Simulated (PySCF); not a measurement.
# GeH₄: NMR shieldings, spin-spin couplings, relativistic core levels

Aim: compute the NMR shieldings, spin-spin couplings, relativistic core levels of GeH₄ (`[GeH4]`).

Programs: PySCF 2.14.0, with routines of our own; each step states its level. All values are computed. Atoms count from 0.

## Step 1: The system as given

5 atoms, charge 0, multiplicity 1; geometry from: GFN2-xTB.

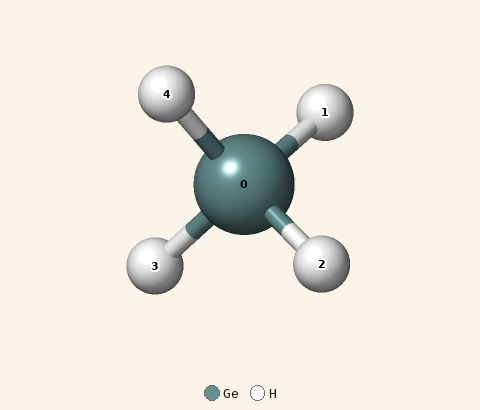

The starting geometry (germanium teal, hydrogen white).

## Step 2: Optimising the geometry at PBE0-D3(BJ)/def2-SVP

Job settings and geometry (Å):

```
{"job": {"xc": "PBE0", "basis": "def2-SVP", "d3": "d3bj", "grid": 1, "maxiter": 30, "shake": 0.01, "kind": "geom"}, "charge": 0, "multiplicity": 1}
Ge     0.022340    -0.024660     0.000570
H     -0.602510    -0.856550    -1.060380
H      0.533470    -0.860380     1.062710
H     -1.007190     0.893780     0.557470
H      1.087460     0.813830    -0.598250
```

On the command line:

```bash
$ OMP_NUM_THREADS=1 python heavy_run.py task.json out
```

One launch serves the whole session: the jobs run in the order shown.

What it wrote:

```text
step   0  E = -2078.85100230  max force = 0.026878
step   1  E = -2078.85660304  max force = 0.007008
step   2  E = -2078.85705244  max force = 0.001155
step   3  E = -2078.85705832  max force = 0.000136
optimisation converged
```

Wall time 3 s (1 thread of Arm Neoverse V1, shared host); peak memory 0.27 GiB.

Along the way:

```
step  energy from step 0 (eV)  largest force component (eV/Å)
   0                   0.0000                          1.3821
   1                  -0.1524                          0.3604
   2                  -0.1646                          0.0594
   3                  -0.1648                          0.0070
```

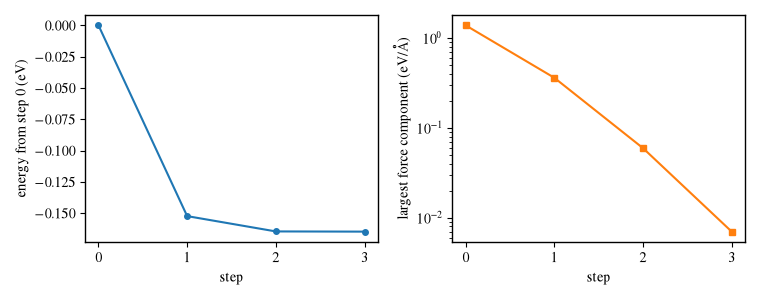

Energy and largest force along the relaxation.

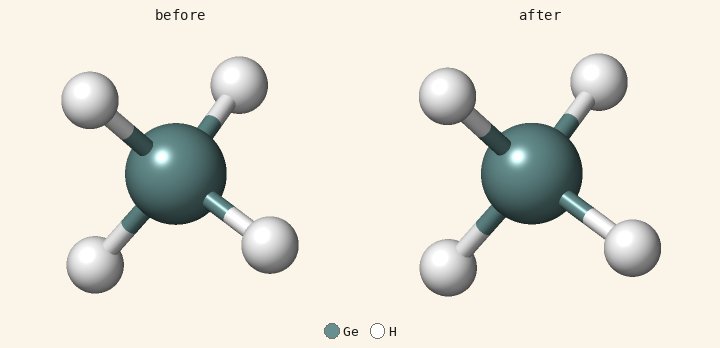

The geometry before (left) and after (right).

Distances of close pairs at the start and the end, largest changes first:

```
  bond  before (Å)  after (Å)  change (Å)
Ge0–H2       1.445      1.537      +0.092
Ge0–H4       1.482      1.537      +0.055
Ge0–H1       1.486      1.537      +0.051
Ge0–H3       1.488      1.537      +0.049
```

The final coordinates are the input of the step that follows.

```csv
at the end point,value
point group (found at 0.08 Å tolerance),Td (approximate: the rotational constants differ)
"rotational constants (GHz, main isotopes)","79.620, 79.603, 79.558"
dipole moment (D),0.00
```

## Step 3: NMR shieldings: PBE0/pcJ-1 Ge:dyall-v2z, spin–orbit

Job settings and geometry (Å):

```
{"job": {"kind": "hnmr", "xc": "PBE0", "basis": {"default": "pcJ-1", "Ge": "dyall-v2z"}, "rel": "so"}, "charge": 0, "multiplicity": 1}
Ge     0.072252     0.224090    -0.171857
H     -0.567639    -0.652652    -1.260070
H      0.622858    -0.672024     0.949102
H     -0.986123     1.176079     0.408207
H      1.219138     1.044893    -0.782757
```

Level: PBE0/pcJ-1 Ge:dyall-v2z GIAO NMR shielding, X2C with spin-orbit coupling, screened-nuclear two-electron part, Gaussian nuclei, gas phase.

What it wrote:

```text
spin-free SCF
coarse grid: 17304 points
cycle   1  E = -2100.9442625258  dE = -2.566e-01  |g| = 3.731e-01  |ddm| = 1.465e+00
cycle   2  E = -2100.9398361369  dE =  4.426e-03  |g| = 4.962e-01  |ddm| = 1.971e-01
cycle   3  E = -2100.9511780900  dE = -1.134e-02  |g| = 1.341e-02  |ddm| = 1.026e-01
cycle   4  E = -2100.9511826267  dE = -4.537e-06  |g| = 5.160e-03  |ddm| = 7.691e-03
cycle   5  E = -2100.9511849283  dE = -2.302e-06  |g| = 5.452e-04  |ddm| = 3.152e-03
final grid: 34528 points
cycle   6  E = -2100.9513048238  dE = -6.733e-08  |g| = 9.882e-04  |ddm| = 1.025e-03
cycle   7  E = -2100.9513047857  dE =  3.817e-08  |g| = 1.369e-03  |ddm| = 8.243e-04
cycle   8  E = -2100.9513048879  dE = -1.022e-07  |g| = 5.837e-05  |ddm| = 3.532e-04
cycle   9  E = -2100.9513048882  dE = -3.347e-10  |g| = 3.670e-05  |ddm| = 8.543e-05
converged SCF energy = -2100.9513048882
two-component SCF
cycle   1  E = -2100.9140162840  dE = -2.101e+03  |FDS-SDF| = 1.504e+01
cycle   2  E = -2100.9942060535  dE = -8.019e-02  |FDS-SDF| = 7.129e-02
cycle   3  E = -2100.9942608524  dE = -5.480e-05  |FDS-SDF| = 2.477e-03
cycle   4  E = -2100.9942613980  dE = -5.456e-07  |FDS-SDF| = 1.516e-03
cycle   5  E = -2100.9942614957  dE = -9.772e-08  |FDS-SDF| = 4.531e-04
cycle   6  E = -2100.9942615100  dE = -1.437e-08  |FDS-SDF| = 2.841e-05
converged, E = -2100.9942615100

Field gradients (au) and densities at the nuclei (bohr^-3)
atom        Vxx        Vyy        Vzz        centre      nuclear mean
  0 Ge    -0.0003    -0.0014     0.0017      29255.293      29225.918
  1 H     -0.0680    -0.0680     0.1361          0.407          0.407
  2 H     -0.0680    -0.0680     0.1360          0.407          0.407
  3 H     -0.0680    -0.0680     0.1360          0.407          0.407
  4 H     -0.0680    -0.0681     0.1361          0.407          0.407
without picture change
  0 Ge                           0.0018                     45023.877

Core orbital energies (eV)
atom   shell        mean    spread
  0 Ge 1s       -11005.962   0.000
  0 Ge 2s        -1390.820   0.000
  0 Ge 3s         -176.261   0.000
  0 Ge 4s          -15.995   0.000
  0 Ge 2p1/2     -1235.511   0.000
  0 Ge 2p3/2     -1203.751   0.000
  0 Ge 3p1/2      -124.658   0.000
  0 Ge 3p3/2      -120.314   0.000
  0 Ge 3d3/2       -32.873   0.000
  0 Ge 3d5/2       -32.286   0.051

Shielding tensors (ppm)
atom      isotropic    diamagn.    paramagn.     s11        s22        s33       span
  0 Ge     1868.16     2650.71     -782.55    1867.90    1868.07    1868.52       0.62
  1 H        27.79       27.86       -0.07      22.54      22.54      38.29      15.76
  2 H        27.79       27.94       -0.15      22.54      22.54      38.29      15.76
  3 H        27.79       27.83       -0.04      22.54      22.54      38.29      15.75
  4 H        27.79       27.75        0.05      22.54      22.54      38.30      15.75
```

Wall time 16 s (1 thread of Arm Neoverse V1, shared host); peak memory 0.68 GiB.

From this job:

```csv
quantity,value
energy from spin-orbit coupling,-0.0430 Eh
```

The fields below are evaluated on a grid from the run's orbitals.

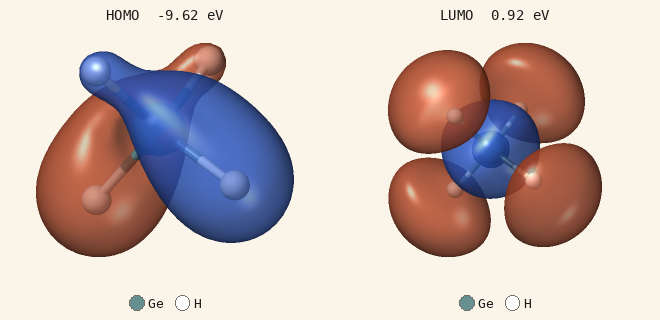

PBE0/dyall-v2z+pcJ-1 orbitals near the gap, drawn at the value that encloses 70 % of each; the two colours are the two signs.

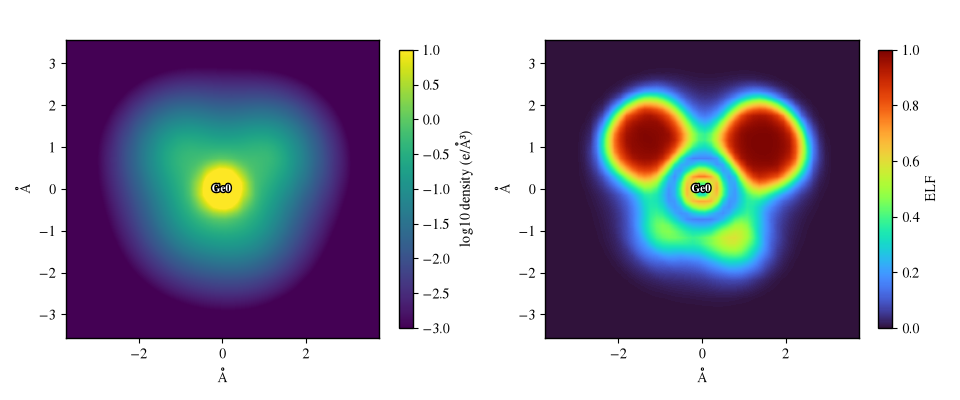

Density (left) and ELF (right) in a plane through or near 1 of the atoms.

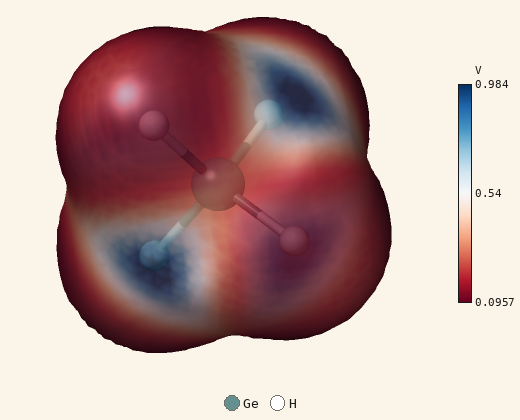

Electrostatic potential on the surface of density 0.002 e/bohr³; red is low, blue high. It runs from 0.10 to 0.98 V.

## Step 4: Spin-spin couplings: PBE0/pcJ-1 Ge:dyall-v2z, spin–orbit

Job settings and geometry (Å):

```
{"job": {"kind": "hj", "xc": "PBE0", "basis": {"default": "pcJ-1", "Ge": "dyall-v2z"}, "rel": "so", "atoms": [0]}, "charge": 0, "multiplicity": 1}
Ge     0.072252     0.224090    -0.171857
H     -0.567639    -0.652652    -1.260070
H      0.622858    -0.672024     0.949102
H     -0.986123     1.176079     0.408207
H      1.219138     1.044893    -0.782757
```

Method: PBE0/pcJ-1 Ge:dyall-v2z indirect spin-spin coupling, X2C with spin-orbit coupling, screened-nuclear two-electron part, Gaussian nuclei, gas phase.

What it wrote:

```text
spin-free SCF
coarse grid: 17304 points
cycle   1  E = -2100.9442625258  dE = -2.566e-01  |g| = 3.731e-01  |ddm| = 1.465e+00
cycle   2  E = -2100.9398361369  dE =  4.426e-03  |g| = 4.962e-01  |ddm| = 1.971e-01
cycle   3  E = -2100.9511780900  dE = -1.134e-02  |g| = 1.341e-02  |ddm| = 1.026e-01
cycle   4  E = -2100.9511826267  dE = -4.537e-06  |g| = 5.160e-03  |ddm| = 7.691e-03
cycle   5  E = -2100.9511849283  dE = -2.302e-06  |g| = 5.452e-04  |ddm| = 3.152e-03
final grid: 34528 points
cycle   6  E = -2100.9513048238  dE = -6.733e-08  |g| = 9.882e-04  |ddm| = 1.025e-03
cycle   7  E = -2100.9513047857  dE =  3.817e-08  |g| = 1.369e-03  |ddm| = 8.243e-04
cycle   8  E = -2100.9513048879  dE = -1.022e-07  |g| = 5.837e-05  |ddm| = 3.532e-04
cycle   9  E = -2100.9513048882  dE = -3.347e-10  |g| = 3.670e-05  |ddm| = 8.543e-05
converged SCF energy = -2100.9513048882
two-component SCF
cycle   1  E = -2100.9140162840  dE = -2.101e+03  |FDS-SDF| = 1.504e+01
cycle   2  E = -2100.9942060535  dE = -8.019e-02  |FDS-SDF| = 7.129e-02
cycle   3  E = -2100.9942608524  dE = -5.480e-05  |FDS-SDF| = 2.477e-03
cycle   4  E = -2100.9942613980  dE = -5.456e-07  |FDS-SDF| = 1.516e-03
cycle   5  E = -2100.9942614957  dE = -9.772e-08  |FDS-SDF| = 4.531e-04
cycle   6  E = -2100.9942615100  dE = -1.437e-08  |FDS-SDF| = 2.841e-05
converged, E = -2100.9942615100

Indirect spin-spin couplings
  i        j     bonds      J/Hz   K/1e19 T2/J   anisotropy/Hz
  0  73Ge   1   1H    1      -94.32      224.41       -18.4
  0  73Ge   2   1H    1      -94.23      224.21       -18.4
  0  73Ge   3   1H    1      -94.23      224.21       -18.4
  0  73Ge   4   1H    1      -94.33      224.44       -18.4
```

Wall time 12 s (1 thread of Arm Neoverse V1, shared host); peak memory 0.55 GiB.

From this job:

```csv
quantity,value
energy from spin-orbit coupling,-0.0430 Eh
```

## Step 5: Relativistic core levels: PBE0/pcJ-1 Ge:dyall-v2z, spin–orbit

Job settings and geometry (Å):

```
{"job": {"kind": "hxps", "xc": "PBE0", "basis": {"default": "pcJ-1", "Ge": "dyall-v2z"}, "rel": "so", "holes": [[0, "2p"]]}, "charge": 0, "multiplicity": 1}
Ge     0.072252     0.224090    -0.171857
H     -0.567639    -0.652652    -1.260070
H      0.622858    -0.672024     0.949102
H     -0.986123     1.176079     0.408207
H      1.219138     1.044893    -0.782757
```

With the program's defaults for keys left out, this is: PBE0/pcJ-1 Ge:dyall-v2z core ionisation, delta-SCF with one localised hole, X2C with spin-orbit coupling, screened-nuclear two-electron part, Gaussian nuclei, gas phase.

What it wrote:

```text
spin-free SCF
coarse grid: 17304 points
cycle   1  E = -2100.9442625258  dE = -2.566e-01  |g| = 3.731e-01  |ddm| = 1.465e+00
cycle   2  E = -2100.9398361369  dE =  4.426e-03  |g| = 4.962e-01  |ddm| = 1.971e-01
cycle   3  E = -2100.9511780900  dE = -1.134e-02  |g| = 1.341e-02  |ddm| = 1.026e-01
cycle   4  E = -2100.9511826267  dE = -4.537e-06  |g| = 5.160e-03  |ddm| = 7.691e-03
cycle   5  E = -2100.9511849283  dE = -2.302e-06  |g| = 5.452e-04  |ddm| = 3.152e-03
final grid: 34528 points
cycle   6  E = -2100.9513048238  dE = -6.733e-08  |g| = 9.882e-04  |ddm| = 1.025e-03
cycle   7  E = -2100.9513047857  dE =  3.817e-08  |g| = 1.369e-03  |ddm| = 8.243e-04
cycle   8  E = -2100.9513048879  dE = -1.022e-07  |g| = 5.837e-05  |ddm| = 3.532e-04
cycle   9  E = -2100.9513048882  dE = -3.347e-10  |g| = 3.670e-05  |ddm| = 8.543e-05
converged SCF energy = -2100.9513048882
two-component SCF
cycle   1  E = -2100.9140162840  dE = -2.101e+03  |FDS-SDF| = 1.504e+01
cycle   2  E = -2100.9942060535  dE = -8.019e-02  |FDS-SDF| = 7.129e-02
cycle   3  E = -2100.9942608524  dE = -5.480e-05  |FDS-SDF| = 2.477e-03
cycle   4  E = -2100.9942613980  dE = -5.456e-07  |FDS-SDF| = 1.516e-03
cycle   5  E = -2100.9942614957  dE = -9.772e-08  |FDS-SDF| = 4.531e-04
cycle   6  E = -2100.9942615100  dE = -1.437e-08  |FDS-SDF| = 2.841e-05
converged, E = -2100.9942615100

Field gradients (au) and densities at the nuclei (bohr^-3)
atom        Vxx        Vyy        Vzz        centre      nuclear mean
  0 Ge    -0.0003    -0.0014     0.0017      29255.293      29225.918
  1 H     -0.0680    -0.0680     0.1361          0.407          0.407
  2 H     -0.0680    -0.0680     0.1360          0.407          0.407
  3 H     -0.0680    -0.0680     0.1360          0.407          0.407
  4 H     -0.0680    -0.0681     0.1361          0.407          0.407
without picture change
  0 Ge                           0.0018                     45023.877

Core orbital energies (eV)
atom   shell        mean    spread
  0 Ge 1s       -11005.962   0.000
  0 Ge 2s        -1390.820   0.000
  0 Ge 3s         -176.261   0.000
  0 Ge 4s          -15.995   0.000
  0 Ge 2p1/2     -1235.511   0.000
  0 Ge 2p3/2     -1203.751   0.000
  0 Ge 3p1/2      -124.658   0.000
  0 Ge 3p3/2      -120.314   0.000
  0 Ge 3d3/2       -32.873   0.000
  0 Ge 3d5/2       -32.286   0.051

hole in 2p3/2 of atom 0
cycle   1  E = -2055.0285907341  dE = -2.055e+03  |FDS-SDF| = 6.559e+00
cycle   2  E = -2054.9804104882  dE =  4.818e-02  |FDS-SDF| = 5.596e+00
cycle   3  E = -2056.1105698903  dE = -1.130e+00  |FDS-SDF| = 5.818e-01
cycle   4  E = -2056.1245378168  dE = -1.397e-02  |FDS-SDF| = 4.388e-02
cycle   5  E = -2056.1246139313  dE = -7.611e-05  |FDS-SDF| = 1.904e-03
cycle   6  E = -2056.1246147228  dE = -7.915e-07  |FDS-SDF| = 1.051e-03
cycle   7  E = -2056.1246149334  dE = -2.106e-07  |FDS-SDF| = 1.145e-04
cycle   8  E = -2056.1246149382  dE = -4.823e-09  |FDS-SDF| = 2.851e-05
converged, E = -2056.1246149382

Core binding energies (eV)
atom   line    delta-SCF   -orbital   splitting
  0 Ge 2p3/2    1220.965    1203.75    31.759
```

It took 8.8 s on 1 thread of Arm Neoverse V1, shared host; peak memory 0.57 GiB.

From this job:

| quantity | value |
| --- | --- |
| energy from spin-orbit coupling | -0.0430 Eh |

[end of part 1 of 2]
